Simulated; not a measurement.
The system is Ni(110) monolayer.

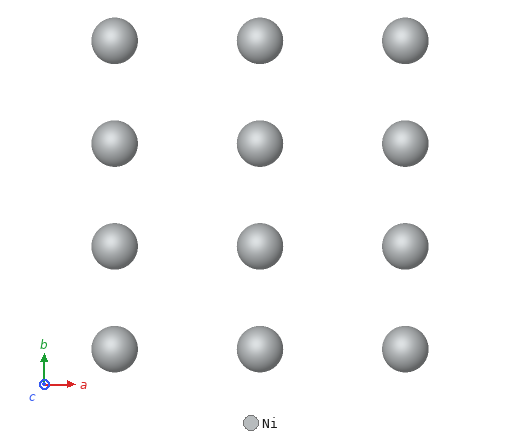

The structure (nickel light grey). 3×4×1 cells are drawn.

The cell holds 1 atom: 1 Ni. Cell: a = 3.520 Å, b = 2.489 Å, c = 18.000 Å, α = 90.0°, β = 90.0°, γ = 90.0°. Vacuum lies along c.

```xyz
1
Lattice="3.5200 0.0000 0.0000 0.0000 2.4890 0.0000 0.0000 0.0000 18.0000" Properties=species:S:1:pos:R:3
Ni    1.7600    1.2445    9.0000
```

Level of theory: plane-wave DFT, PBE, built-in PAW. Settings: metal Ni, face 110, setting 1 layer, starting moments 0.7 μB.

Running mean over 1.245 Å of the planar mean; the ramp of the sawtooth is left out.

Question: Give the electron's electrostatic potential energy less the Fermi level against z at this level of theory.

In the vacuum the potential turns flat, and its height over the Fermi level, 4.94 eV, is the work function of the face beside that plateau.

The electron's electrostatic potential energy less the Fermi level by z:

```tsv
z (Å)	electron's electrostatic potential energy less the Fermi level (eV)
3	4.94
4	4.94
5	4.94
6	4.92
7	4.68
8	1.17
9	-7.66
10	1.17
11	4.68
12	4.92
13	4.94
14	4.94
15	4.94
```

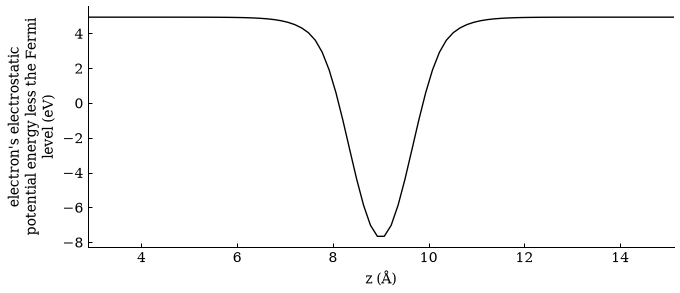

Electron's electrostatic potential energy less the Fermi level against z.

Wall times in the study that this comes from, which may hold more runs than are used here (SCF, PBE, spin-polarised, Ni, k-mesh 12×16×1, cutoff 420 eV), all on 4 threads of Arm Neoverse N1, shared host:

| atoms | runs | wall time |
| --- | --- | --- |
| 1 | 1 | 39 s |
| 2 | 1 | 63 s |
| 3 | 1 | 2 min |
| 4 | 1 | 2.4 min |
| 5 | 1 | 2.9 min |
| 6 | 1 | 4.2 min |
| 8 | 1 | 6.7 min |
| 10 | 1 | 10 min |
| 13 | 1 | 16 min |
| 7 | 3 | 3.2 to 5.8 min each |

[Logs are printed without paths, hosts, clocks, repeated set-up lines and the standing remarks that a program may print on its own settings, such as how far it seeks lower states.]

[Hosts, paths, dates, database ids (printed as entryN), source tags and the programs' standing remarks are cut or masked in the printed files.]

[Maps of the electrostatic potential energy from the program leave out the sawtooth potential of an applied field or a dipole correction, so their vacuum need not be flat; planar profiles and work functions include it.]
